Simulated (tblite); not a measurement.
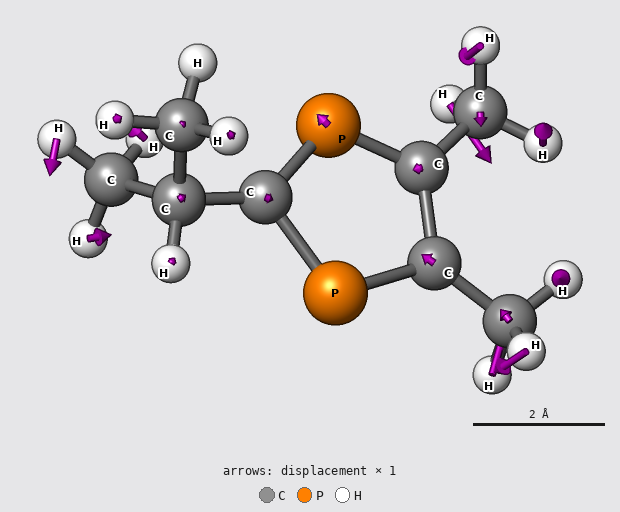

A relaxation of C$_{8}$H$_{13}$P$_{2}$ (charge −1). The starting structure is drawn; purple arrows show the displacements, at their true length. The two geometries are superimposed by the best rigid fit.

A ball-and-stick model, seen at a tilt.

Method: GFN2-xTB geometry optimisation, gas phase (tblite). 

> Which element moves most?

Hydrogen: up to 1.13 Å, against 0.26 Å for phosphorus.

> Describe the change and its energy.

After 115 geometry steps the energy has fallen by 51.3 kcal/mol. An H atom moves most after the best rigid fit: 1.13 Å. Largest moves by element: H 1.13 Å, P 0.26 Å, C 0.25 Å. Some distances before and after: C–C 1.565 → 1.375 Å, C–P 1.635 → 1.758 Å, C–P 1.851 → 1.757 Å, C–P 1.818 → 1.737 Å. Among the angles between lasting bonds that change: C–P–C 112.8° → 94.2°, C–C–P 139.3° → 122.3°, P–C–P 101.2° → 117.3°. Among other motions, torsion angles change about C–C by about 50°, C–C by about 45°, C–C by about 30°. The run took 1.4 s on 1 thread of Intel(R) Xeon(R) Platinum 8488C (shared host).
